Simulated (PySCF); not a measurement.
# C$_{6}$H$_{10}$NOSi (charge +1): NMR shielding calculation

System: C$_{6}$H$_{10}$NOSi, charge +1, SMILES [NH3+]c1ccc(O[SiH3])cc1.
Method: GIAO PBE0/pcSseg-1 NMR shielding, non-relativistic, IEF-PCM water (PySCF 2.14.0).

The geometry comes from this level: PBE0-D3(BJ)/def2-SVP. It belongs to a series of runs on one base structure; here: solvent water. Figures and captions count atoms from 1; the log counts them from 0 in places.

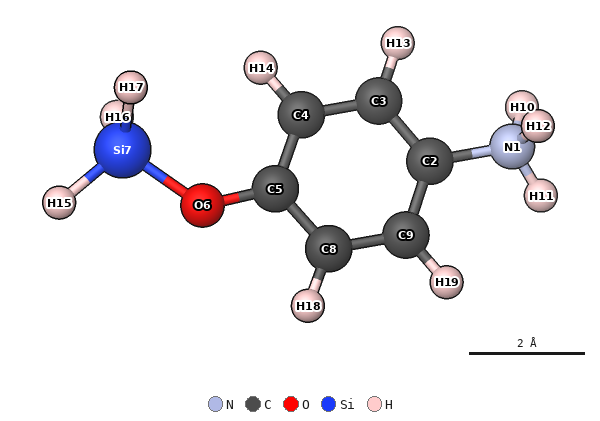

Fig. 1: The structure (ball-and-stick view, seen at a tilt; atoms are numbered from 1 in the order of the input). Bond lengths as drawn: C–C 1.39 to 1.41 Å, C–H 1.09 Å, C–N 1.47 Å, C–O 1.32 Å, H–N 1.03 Å, H–Si 1.48 to 1.49 Å and O–Si 1.71 Å.

The input:
```
{"job": {"kind": "nmr", "xc": "PBE0", "basis": "pcSseg-1", "solvent": "water", "pop": false}, "charge": 1, "multiplicity": 1}
N     -3.134072    -0.552538    -0.573911
C     -1.729576    -0.172237    -0.339746
C     -0.729777    -1.117273    -0.535202
C      0.589962    -0.762933    -0.286372
C      0.907809     0.532886     0.159738
O      2.144728     0.928591     0.413899
Si     3.634525     0.105363     0.283541
C     -0.127063     1.467711     0.347700
C     -1.444301     1.117709     0.100758
H     -3.228320    -1.180588    -1.383016
H     -3.715555     0.273163    -0.766989
H     -3.553438    -1.034042     0.235557
H     -0.958618    -2.129165    -0.881278
H      1.379752    -1.500498    -0.443408
H      4.641937     1.102560     0.706289
H      3.805095    -0.322196    -1.133083
H      3.589029    -1.082742     1.180814
H      0.133844     2.470621     0.688443
H     -2.236203     1.856918     0.252408
```

The first line tells a small driver script what to run in PySCF; the rest is the geometry in Å.

Run on 1 CPU thread, shared host.

Launched with:
```bash
OMP_NUM_THREADS=1 python <driver script> task.json out
```

Output:
```
coarse grid: 16488 points
cycle   1  E = -653.2643282260  dE =  1.611e+00  |g| = 6.462e-01  |ddm| = 4.184e+00
cycle   2  E = -653.1833933005  dE =  8.093e-02  |g| = 9.387e-01  |ddm| = 1.360e+00
cycle   3  E = -653.3453772452  dE = -1.620e-01  |g| = 1.153e-01  |ddm| = 8.873e-01
cycle   4  E = -653.3477427670  dE = -2.366e-03  |g| = 4.998e-02  |ddm| = 1.410e-01
cycle   5  E = -653.3483086302  dE = -5.659e-04  |g| = 9.937e-03  |ddm| = 4.553e-02
cycle   6  E = -653.3483293465  dE = -2.072e-05  |g| = 2.770e-03  |ddm| = 1.041e-02
cycle   7  E = -653.3483310387  dE = -1.692e-06  |g| = 9.474e-04  |ddm| = 2.938e-03
final grid: 155096 points
cycle   8  E = -653.4060691510  dE = -3.519e-05  |g| = 1.038e-02  |ddm| = 4.477e-02
cycle   9  E = -653.4060493851  dE =  1.977e-05  |g| = 1.484e-02  |ddm| = 1.943e-02
cycle  10  E = -653.4060906947  dE = -4.131e-05  |g| = 1.773e-03  |ddm| = 1.214e-02
cycle  11  E = -653.4060913298  dE = -6.351e-07  |g| = 2.081e-04  |ddm| = 1.602e-03
cycle  12  E = -653.4060913361  dE = -6.306e-09  |g| = 1.086e-04  |ddm| = 2.260e-04
cycle  13  E = -653.4060913388  dE = -2.760e-09  |g| = 3.262e-05  |ddm| = 1.180e-04
cycle  14  E = -653.4060913391  dE = -2.610e-10  |g| = 8.839e-06  |ddm| = 3.655e-05
```

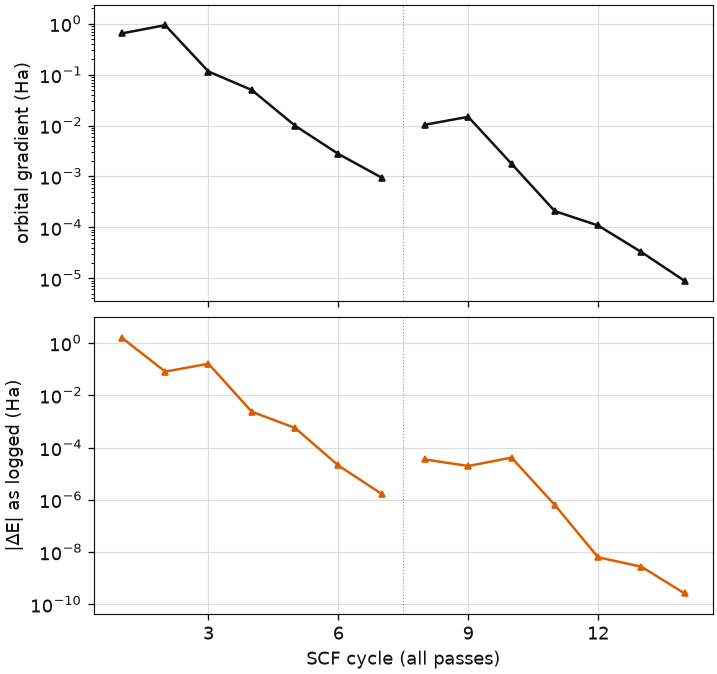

Fig. 2: Convergence of the self-consistent field: orbital gradient and size of the energy change against the SCF cycle. The dotted line marks the change from a coarse to the final integration grid. The first 7 cycles use a coarse grid, the final grid takes over at cycle 8, and the field converges after 14 cycles in all.

```
converged SCF energy = -653.4060913391

GIAO shielding tensors (ppm)
atom      isotropic    diamagn.    paramagn.     s11        s22        s33       span
  0 N      198.025     316.245    -118.219    176.670    190.063    227.343     50.673
  1 C       59.754     262.669    -202.916    -36.782     81.908    134.135    170.917
  2 C       53.286     253.522    -200.236    -44.220     35.508    168.571    212.791
  3 C       63.340     261.147    -197.807    -22.540     45.431    167.130    189.670
  4 C       19.594     255.873    -236.279    -73.368     13.458    118.691    192.059
  5 O      226.575     399.326    -172.751    141.002    224.329    314.394    173.392
  6 Si     379.007     878.080    -499.073    337.967    351.930    447.124    109.157
  7 C       57.542     255.118    -197.577    -29.083     41.675    160.033    189.116
  8 C       53.097     253.559    -200.462    -43.987     37.419    165.858    209.845
  9 H       24.839      25.269      -0.430     17.763     22.240     34.513     16.750
 10 H       24.987      25.049      -0.062     17.787     22.536     34.639     16.852
 11 H       24.693      25.160      -0.467     19.176     20.330     34.573     15.397
 12 H       23.387      31.801      -8.414     19.411     23.728     27.023      7.613
 13 H       24.121      33.722      -9.601     19.735     24.340     28.289      8.554
 14 H       26.182      27.279      -1.096     22.508     24.884     31.155      8.647
 15 H       26.073      28.315      -2.242     23.056     24.602     30.562      7.506
 16 H       26.056      28.487      -2.431     23.020     24.589     30.558      7.538
 17 H       23.850      31.328      -7.478     19.837     24.252     27.461      7.624
 18 H       23.428      30.960      -7.531     19.491     23.995     26.798      7.307
```

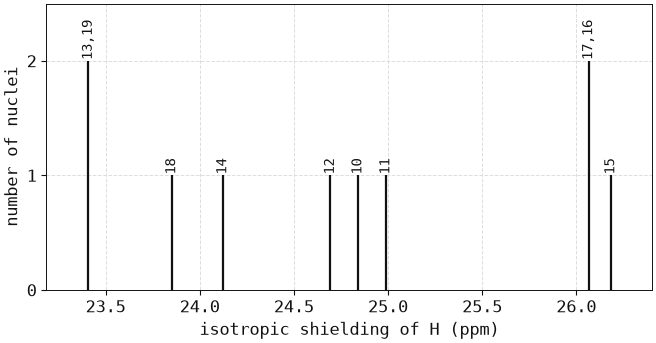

Fig. 3: Isotropic shieldings of the hydrogen nuclei in this fixed geometry, labelled by atom number; shielding grows to the right, so chemical shift grows to the left. The least shielded is H13 (23.4 ppm), the most shielded H15 (26.2 ppm).

Summary:

- outcome: converged
- total energy: −653.406091 hartree
- HOMO: −7.11 eV
- LUMO: −0.85 eV
- isotropic shielding, N: 198.0 ppm
- isotropic shielding, C: 19.6 to 63.3 ppm
- isotropic shielding, O: 226.6 ppm
- isotropic shielding, Si: 379.0 ppm
- isotropic shielding, H: 23.4 to 26.2 ppm
- wall time: 30 s
- peak memory: 1.1 GiB

Hardware used: one thread of Arm Neoverse V2. The machine was shared with other jobs.
